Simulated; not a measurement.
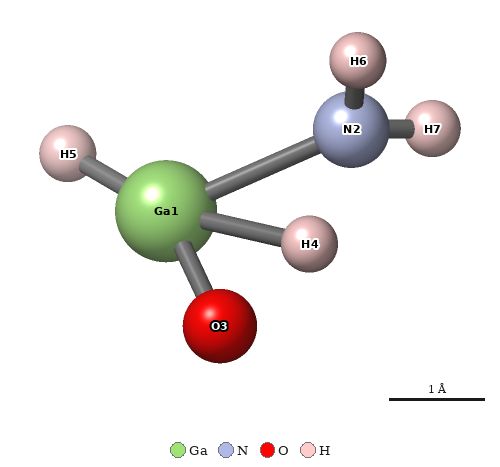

The structure as given in the input (ball-and-stick view, seen at a tilt; atoms are numbered from 1 in the order of the input). Sticks mark near contacts. Bond lengths as drawn: Ga–H 1.54 to 1.92 Å, Ga–N 2.25 Å, Ga–O 1.69 Å and H–N 1.01 Å.

## GaNH$_{4}$O: geometry relaxation

System: GaNH$_{4}$O.
Method: RKS revPBE-D4/def2-SVP.

The input holds or restrains some coordinates. It belongs to a series of runs on one base structure; here: pulled along the bonds that form and break, towards end B. Figures and captions count atoms from 1; the log counts them from 0 in places.

### Input
```yaml
crystal:
  periodic: [false, false, false]
  atoms:
    - { symbol: Ga, position_ang: [-0.2244, -0.8047, 0.958] }
    - { symbol: "N", position_ang: [0.1917, 0.8424, -0.5211] }
    - { symbol: O, position_ang: [-0.2472, -1.6264, -0.5178] }
    - { symbol: H, position_ang: [-0.0005, -0.432, -0.9128] }
    - { symbol: H, position_ang: [-0.3284, -0.7359, 2.4963] }
    - { symbol: H, position_ang: [1.1115, 1.2378, -0.6827] }
    - { symbol: H, position_ang: [-0.5026, 1.5186, -0.8201] }
basis:
  gaussian: { orbitals: def2-SVP }
hamiltonian:
  xc: revpbe
  dispersion: d4
relax:
  f_tol: 0.15
  max_steps: 25
  restrain:
    - { distance: [3, 1], at: 1.02, k: 30.0 }
    - { distance: [0, 1], at: 3.23, k: 30.0 }
    - { distance: [3, 2], at: 2.27, k: 30.0 }
output:
  orbitals: {}
```

Command:
```bash
dft run input.yaml --threads 2 --pin off --max-ram 3072MiB --backend cpu --events-out ev --progress --plain --runs-dir out
```

### The program's output
```
The last accepted step is kept in [file] (removed where the run ends without a failure and the disk answers)
Engine: dft, x86_64-unknown-linux-gnu
Functional definition: revPBE
  parameter kappa = 1.245
  parameter beta = 0.06672455060314922
  exchange = pbe_x(kappa = kappa, mu = beta*pi^2/3)
  correlation = pbe_c(beta = beta)
902 factors; their error is unknown
mean field evaluation 1: about -55950.5400 eV, gradient 8.7e1 eV
mean field evaluation 2: about -55776.9101 eV, gradient 2.2e2 eV
mean field evaluation 4: about -55963.9122 eV, gradient 2.3e1 eV
mean field evaluation 8: about -55965.1234 eV, gradient 5.0e-1 eV
mean field evaluation 16: about -55965.0857 eV, gradient 1.7e-3 eV
mean field -55965.08570321 eV, -2056.6789650956 hartree, gradient 4.1e-5 eV, S^2 0.000000; 0 other end points of the search recorded, 0 dependent functions left out
the calculation of the forces begins
reference -55965.08574991 eV, -2056.6789668116 hartree; 25, 25 occupied and 55, 55 virtual orbitals, 902 factors
relax step   1: F+E_penalty+E_count = -55965.40265687 eV  Δ(F+E_penalty+E_count) = +0.000e0 eV  max|allowed force component| = 1.989e0 eV/Å  E_restraint = 30.57905473 eV  max|allowed force component, restraints' pulls added| = 3.715e1 eV/Å  Δτ_max = 0.0000 Å  (28 SCF iters, accepted)
  distance H 3 - N 1 = 1.3470 Å
  distance Ga 0 - N 1 = 2.2525 Å
  distance H 3 - O 2 = 1.2820 Å
these checks for a lower state are left out or cut short: starts, cluster_reference, orbital_swaps, neighbouring_geometries, increment
902 factors; their error is unknown
mean field -55964.86567114 eV, -2056.6708790660 hartree, gradient 2.4e-5 eV, S^2 0.000000; 0 other end points of the search recorded, 0 dependent functions left out
the calculation of the forces begins
reference -55964.86571769 eV, -2056.6708807766 hartree; 25, 25 occupied and 55, 55 virtual orbitals, 902 factors
relax step   2: F+E_penalty+E_count = -55965.16662548 eV  Δ(F+E_penalty+E_count) = +2.360e-1 eV  max|allowed force component| = 4.587e0 eV/Å  E_restraint = 13.11605825 eV  max|allowed force component, restraints' pulls added| = 2.579e1 eV/Å  Δτ_max = 0.1971 Å  (36 SCF iters, accepted)
  distance H 3 - N 1 = 1.2045 Å
  distance Ga 0 - N 1 = 2.5829 Å
  distance H 3 - O 2 = 1.6206 Å
these checks for a lower state are left out or cut short: starts, cluster_reference, orbital_swaps, neighbouring_geometries, increment
902 factors; their error is unknown
mean field evaluation 32: about -55964.9426 eV, gradient 2.3e-5 eV
mean field -55964.94263363 eV, -2056.6737073853 hartree, gradient 1.8e-5 eV, S^2 0.000000; 0 other end points of the search recorded, 0 dependent functions left out
the calculation of the forces begins
reference -55964.94267958 eV, -2056.6737090741 hartree; 25, 25 occupied and 55, 55 virtual orbitals, 902 factors
relax step   3: F+E_penalty+E_count = -55965.22622994 eV  Δ(F+E_penalty+E_count) = -5.960e-2 eV  max|allowed force component| = 3.509e0 eV/Å  E_restraint = 3.85179605 eV  max|allowed force component, restraints' pulls added| = 1.003e1 eV/Å  Δτ_max = 0.1949 Å  (35 SCF iters, accepted)
  distance H 3 - N 1 = 1.0445 Å
  distance Ga 0 - N 1 = 2.8344 Å
  distance H 3 - O 2 = 1.9543 Å
these checks for a lower state are left out or cut short: starts, cluster_reference, orbital_swaps, neighbouring_geometries, increment
902 factors; their error is unknown
mean field -55964.94566624 eV, -2056.6738188316 hartree, gradient 2.3e-5 eV, S^2 0.000000; 0 other end points of the search recorded, 0 dependent functions left out
the calculation of the forces begins
reference -55964.94571325 eV, -2056.6738205593 hartree; 25, 25 occupied and 55, 55 virtual orbitals, 902 factors
relax step   4: F+E_penalty+E_count = -55965.20316978 eV  Δ(F+E_penalty+E_count) = +2.306e-2 eV  max|allowed force component| = 1.500e0 eV/Å  E_restraint = 0.13538282 eV  max|allowed force component, restraints' pulls added| = 2.619e0 eV/Å  Δτ_max = 0.1993 Å  (35 SCF iters, accepted)
  distance H 3 - N 1 = 1.0021 Å
  distance Ga 0 - N 1 = 3.1424 Å
  distance H 3 - O 2 = 2.2380 Å
these checks for a lower state are left out or cut short: starts, cluster_reference, orbital_swaps, neighbouring_geometries, increment
902 factors; their error is unknown
mean field -55965.09114733 eV, -2056.6791651630 hartree, gradient 1.6e-5 eV, S^2 0.000000; 0 other end points of the search recorded, 0 dependent functions left out
the calculation of the forces begins
reference -55965.09119594 eV, -2056.6791669494 hartree; 25, 25 occupied and 55, 55 virtual orbitals, 902 factors
relax step   5: F+E_penalty+E_count = -55965.34749507 eV  Δ(F+E_penalty+E_count) = -1.443e-1 eV  max|allowed force component| = 1.282e0 eV/Å  E_restraint = 0.06879473 eV  max|allowed force component, restraints' pulls added| = 1.526e0 eV/Å  Δτ_max = 0.1374 Å  (34 SCF iters, accepted)
  distance H 3 - N 1 = 1.0128 Å
  distance Ga 0 - N 1 = 3.1658 Å
  distance H 3 - O 2 = 2.2498 Å
these checks for a lower state are left out or cut short: starts, cluster_reference, orbital_swaps, neighbouring_geometries, increment
902 factors; their error is unknown
mean field -55965.14513258 eV, -2056.6811490844 hartree, gradient 1.6e-5 eV, S^2 0.000000; 0 other end points of the search recorded, 0 dependent functions left out
the calculation of the forces begins
reference -55965.14518194 eV, -2056.6811508986 hartree; 25, 25 occupied and 55, 55 virtual orbitals, 902 factors
relax step   6: F+E_penalty+E_count = -55965.39283347 eV  Δ(F+E_penalty+E_count) = -4.534e-2 eV  max|allowed force component| = 8.060e-1 eV/Å  E_restraint = 0.01533950 eV  max|allowed force component, restraints' pulls added| = 1.111e0 eV/Å  Δτ_max = 0.1954 Å  (36 SCF iters, accepted)
  distance H 3 - N 1 = 1.0453 Å
  distance Ga 0 - N 1 = 3.2171 Å
  distance H 3 - O 2 = 2.2847 Å
these checks for a lower state are left out or cut short: starts, cluster_reference, orbital_swaps, neighbouring_geometries, increment
902 factors; their error is unknown
mean field evaluation 64: about -55965.2119 eV, gradient 8.4e-4 eV
mean field -55965.21190893 eV, -2056.6836030701 hartree, gradient 4.7e-6 eV, S^2 0.000000; 0 other end points of the search recorded, 0 dependent functions left out
the calculation of the forces begins
reference -55965.21195867 eV, -2056.6836048982 hartree; 25, 25 occupied and 55, 55 virtual orbitals, 902 factors
relax step   7: F+E_penalty+E_count = -55965.46268634 eV  Δ(F+E_penalty+E_count) = -6.985e-2 eV  max|allowed force component| = 5.453e-1 eV/Å  E_restraint = 0.00592331 eV  max|allowed force component, restraints' pulls added| = 1.367e-1 eV/Å  Δτ_max = 0.0925 Å  (30 SCF iters, accepted)
  distance H 3 - N 1 = 1.0297 Å
  distance Ga 0 - N 1 = 3.2131 Å
  distance H 3 - O 2 = 2.2739 Å
```

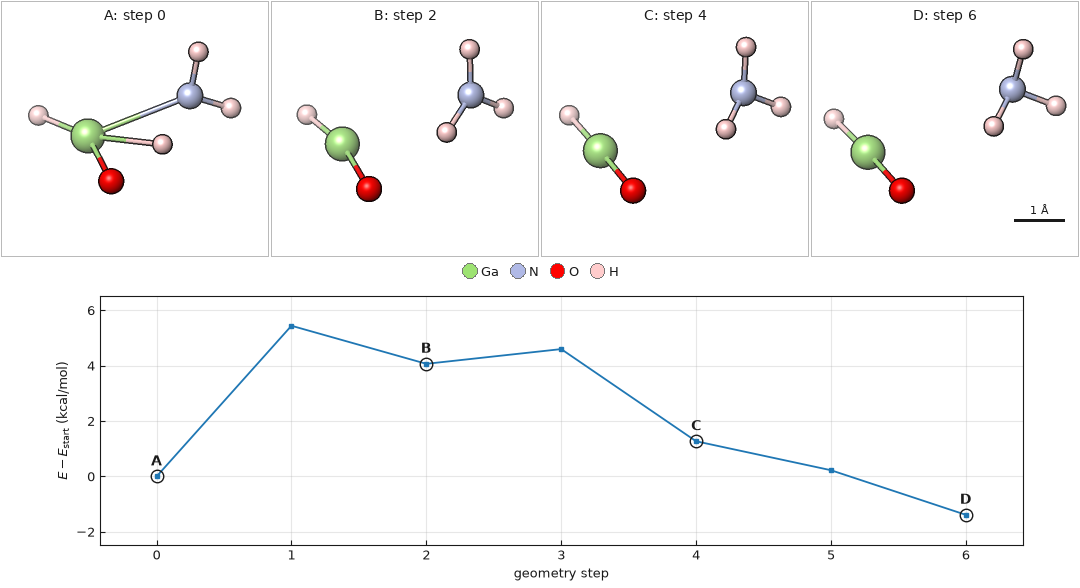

Frames of the restrained relaxation (ball-and-stick view, seen at a tilt) above the curves, on which the letters mark them (the first geometry is step 0 here and step 1 in the log).

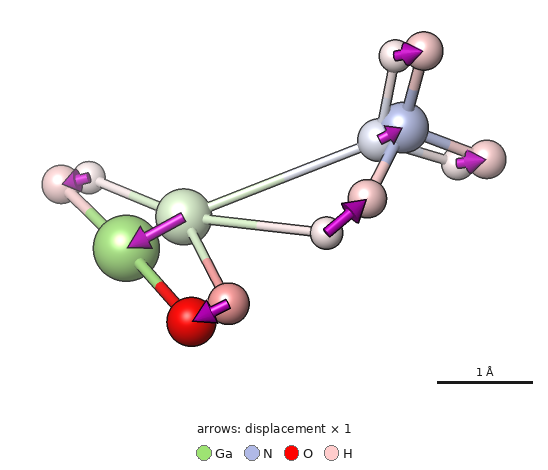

Start (faint) and end (solid) with the displacements as pink arrows, at true length (ball-and-stick view, seen at a tilt). The two geometries are laid on each other by the best rigid fit. After 6 geometry steps the energy has fallen by 1.38 kcal/mol. Largest force component: 2 eV/Å at the start, 0.55 eV/Å at the end. The largest move after the best rigid fit is that of Ga1, 0.69 Å. Largest moves by element: Ga 0.69 Å, H 0.58 Å, O 0.44 Å, N 0.29 Å. Among the contacts that change: Ga1–N2 2.253 → 3.213 Å, Ga1–H4 1.921 → 2.803 Å, N2–H4 1.347 → 1.030 Å, Ga1–O3 1.689 → 1.674 Å. New bonds form: N2–H4 (1.35 → 1.03 Å). Bonds break: Ga1–N2 (2.25 → 3.21 Å). Among the angles that change: O3–Ga1–H5 153.1° → 177.4°. (Atoms are counted from 1 in the order of the input.)

```
902 factors; their error is unknown
mean field -55965.21190893 eV, -2056.6836030701 hartree, gradient 7.2e-6 eV, S^2 0.000000; 1 other end points of the search recorded, 0 dependent functions left out
the calculation of the forces begins
reference -55965.21195867 eV, -2056.6836048982 hartree; 25, 25 occupied and 55, 55 virtual orbitals, 902 factors
Total energy: -55965.46273608 eV, -2056.6928207978 hartree
Atom 0 at    -0.352097    -1.394308     1.291276 Å, force     0.082131     0.328004    -0.302270 eV/Å
Atom 1 at     0.245462     1.081965    -0.667012 Å, force    -0.079161    -0.181255     0.545302 eV/Å
Atom 2 at    -0.329967    -1.979847    -0.276905 Å, force    -0.009700    -0.052691     0.010975 eV/Å
Atom 3 at     0.105601     0.124738    -1.019658 Å, force     0.001806    -0.080872    -0.192797 eV/Å
Atom 4 at    -0.385222    -0.919862     2.754394 Å, force    -0.005634     0.005290     0.079645 eV/Å
Atom 5 at     1.173194     1.399574    -0.973187 Å, force    -0.045217     0.000010    -0.075854 eV/Å
Atom 6 at    -0.456872     1.687539    -1.109108 Å, force     0.055775    -0.018487    -0.065001 eV/Å
Dipole moment:     0.041735     0.396049     0.365925 e Å
```

### Trajectory as extended XYZ (Å, eV, eV/Å), 7 frames, from step=1 to step=7
```
7
Properties=species:S:1:pos:R:3:forces:R:3 step=1 energy=-55965.40266
Ga   -0.2244   -0.8047    0.9580    0.1963   1.6034   1.2312
N     0.1917    0.8424   -0.5211   -0.4239  -1.9894   0.7799
O    -0.2472   -1.6264   -0.5178    0.0310  -0.5942  -1.6813
H    -0.0005   -0.4320   -0.9128    0.0780   0.2553  -0.4019
H    -0.3284   -0.7359    2.4963    0.0044   0.1123   0.0977
H     1.1115    1.2378   -0.6827    0.5752   0.2158   0.0300
H    -0.5026    1.5186   -0.8201   -0.4611   0.3967  -0.0556
7
Properties=species:S:1:pos:R:3:forces:R:3 step=2 energy=-55965.16662
Ga   -0.2618   -0.9628    1.0696    0.1685  -0.2021  -2.4035
N     0.2135    0.9033   -0.6518   -0.9151  -4.5874   1.1045
O    -0.2765   -1.7641   -0.4617    0.0320   0.5000   0.6129
H     0.0350   -0.2502   -0.9492    0.3997   2.2931   0.1202
H    -0.3308   -0.7391    2.5200   -0.0450   0.3719   1.3676
H     1.1359    1.2627   -0.6933    1.3381   0.6093  -0.3050
H    -0.5151    1.5499   -0.8338   -0.9782   1.0151  -0.4968
7
Properties=species:S:1:pos:R:3:forces:R:3 step=3 energy=-55965.22623
Ga   -0.2922   -1.0993    1.1427    0.1108  -1.0282  -3.5090
N     0.2289    0.9423   -0.7530   -0.5251  -2.3993   1.0966
O    -0.3038   -1.8895   -0.4044   -0.0050   0.7361   1.5483
H     0.0717   -0.0629   -0.9890    0.1195   0.4675  -0.3415
H    -0.3315   -0.7315    2.5451   -0.0349   0.5672   1.7018
H     1.1588    1.2733   -0.6989    1.2061   0.6438  -0.1615
H    -0.5317    1.5674   -0.8427   -0.8714   1.0129  -0.3347
7
Properties=species:S:1:pos:R:3:forces:R:3 step=4 energy=-55965.20317
Ga   -0.3306   -1.2857    1.2020    0.1080  -0.1744  -1.4999
N     0.2505    1.0152   -0.8577   -0.0478   0.1757   0.7765
O    -0.3330   -2.0202   -0.3358   -0.0224   0.3504   0.9275
H     0.0990    0.0483   -1.0730   -0.1198  -0.9120  -0.4127
H    -0.3327   -0.7088    2.6134   -0.0163   0.0988   0.3341
H     1.2062    1.3217   -0.6995   -0.2382   0.2795  -0.0876
H    -0.5592    1.6292   -0.8496    0.3365   0.1821  -0.0380
7
Properties=species:S:1:pos:R:3:forces:R:3 step=5 energy=-55965.34750
Ga   -0.3439   -1.3426    1.2680    0.1388   0.1602  -1.2456
N     0.2418    1.0145   -0.7626   -0.1863  -0.1080   1.2819
O    -0.3262   -1.9674   -0.3073   -0.0495   0.0611   0.6888
H     0.1082    0.0806   -1.1311   -0.0379  -0.4496  -0.3876
H    -0.3581   -0.8094    2.7035   -0.0199   0.0190   0.2287
H     1.1984    1.3611   -0.8104   -0.1490   0.2090  -0.3100
H    -0.5200    1.6631   -0.9604    0.3038   0.1083  -0.2562
7
Properties=species:S:1:pos:R:3:forces:R:3 step=6 energy=-55965.39283
Ga   -0.3515   -1.4002    1.2515    0.0781   0.2905  -0.2717
N     0.2487    1.0912   -0.6931   -0.0814  -0.6838   0.8060
O    -0.3443   -2.0619   -0.2941    0.0068   0.1533   0.2307
H     0.0923    0.0868   -0.9365    0.1636   0.7001  -0.3638
H    -0.3661   -0.8470    2.7007   -0.0096  -0.0745  -0.0839
H     1.1891    1.4214   -0.9439   -0.2217  -0.2070  -0.1505
H    -0.4681    1.7094   -1.0848    0.0641  -0.1786  -0.1668
7
Properties=species:S:1:pos:R:3:forces:R:3 step=7 energy=-55965.46269
Ga   -0.3521   -1.3943    1.2913    0.0821   0.3280  -0.3023
N     0.2455    1.0820   -0.6670   -0.0792  -0.1813   0.5453
O    -0.3300   -1.9798   -0.2769   -0.0097  -0.0527   0.0110
H     0.1056    0.1247   -1.0197    0.0018  -0.0809  -0.1928
H    -0.3852   -0.9199    2.7544   -0.0056   0.0053   0.0796
H     1.1732    1.3996   -0.9732   -0.0452   0.0000  -0.0759
H    -0.4569    1.6875   -1.1091    0.0558  -0.0185  -0.0650
```

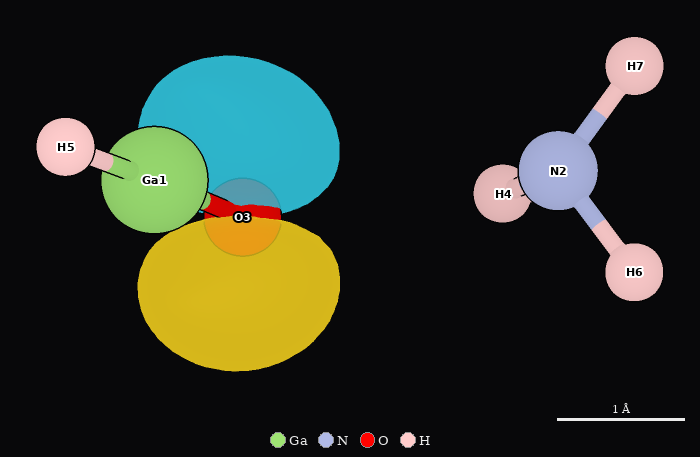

One frontier orbital at ±0.2 Å⁻³ᐟ² (yellow and cyan are the two phases), seen from the side. The HOMO−1, at −6.00 eV. By Hirshfeld shares it lies mainly on O3 (75 %) and Ga1 (20 %).

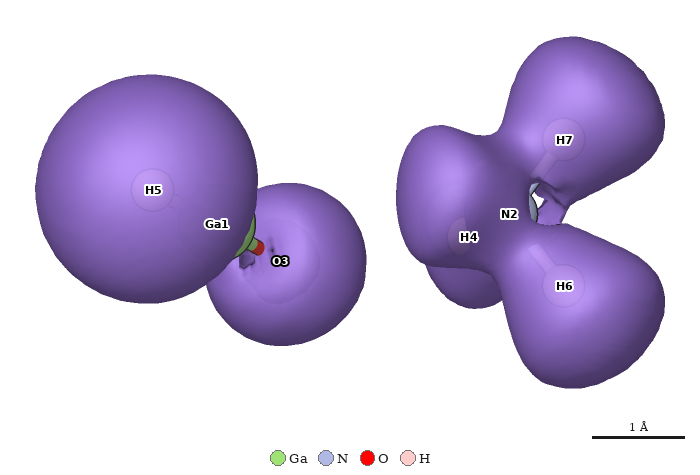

Isosurface of the electron localisation function at 0.75 (purple), seen from the side. Core shells and regions of very low density are left out. Values along the shortest contacts: Ga1···N2 (3.21 Å): the ELF is only about 0.05 between them. Ga–O (1.67 Å): the ELF peaks at about 0.75 in the valence shell of O, 0.6 Å from its nucleus, and is about 0.20 at the midpoint.

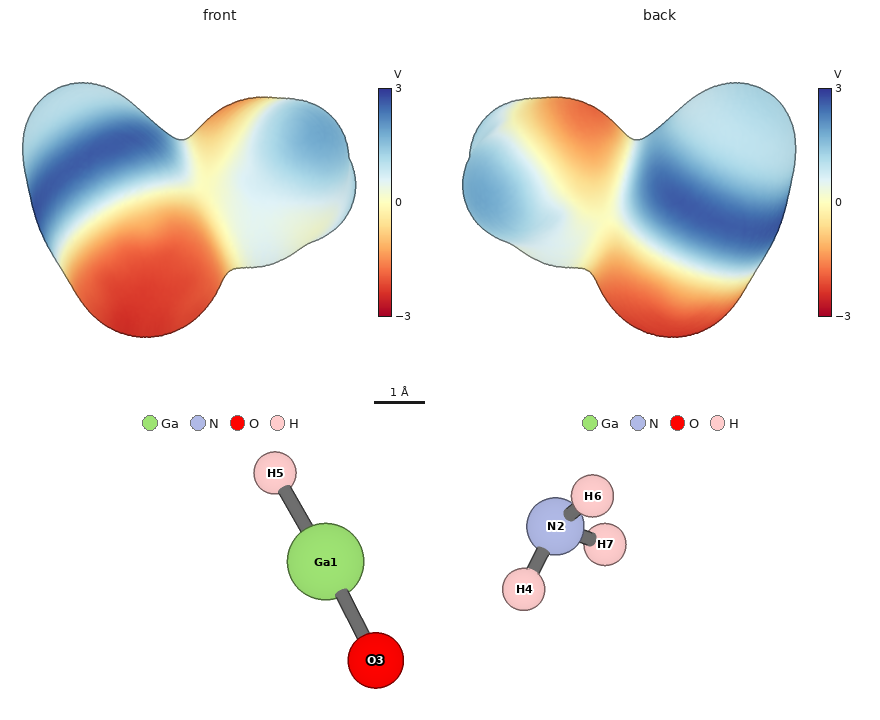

The electrostatic potential painted on the density surface at 0.004 e/bohr³, seen at a tilt and from behind; the colour scale runs from red (negative) to blue (positive). The bare structure is drawn below in the same view.

### Results in brief

```json
{"quantity": "outcome", "value": "converged under the restraints of the input"}
{"quantity": "total energy", "value": "−55965.4627 eV"}
{"quantity": "mean-field energy", "value": "−55965.2120 eV"}
{"quantity": "largest force (length of the vector) at the end, held atoms and coordinates included", "value": "0.580 eV/Å"}
{"quantity": "hardware", "value": "2 threads of Intel Xeon (Sapphire Rapids), 16 GiB of memory available, shared host"}
{"quantity": "wall time", "value": "5.1 s (CPU time 9.2 s)"}
{"quantity": "peak memory", "value": "0.13 GiB"}
```
